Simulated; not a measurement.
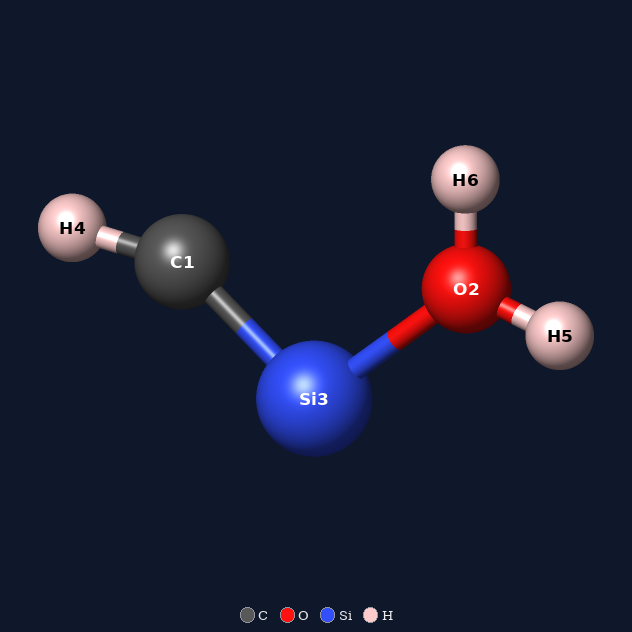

The atoms are numbered. Charge +1, singlet. The computed structure is the end point of a PBE0-D4/def2-TZVP optimisation. No frequency run is at hand to confirm it as a minimum.

What are the angles Si3–C1–H4, Si3–O2–H5, Si3–O2–H6, H5–O2–H6, C1–Si3–O2?

```tsv
angle	degrees
Si3–C1–H4	150.5
Si3–O2–H5	122.3
Si3–O2–H6	126.0
H5–O2–H6	111.8
C1–Si3–O2	102.2
```

Time and hardware: a run of the PBE0-D4/def2-TZVP calculation behind this (6 atoms in its input) took 42 s of wall time on 2 threads of AMD EPYC. The host was shared with other jobs. The program was a development build.
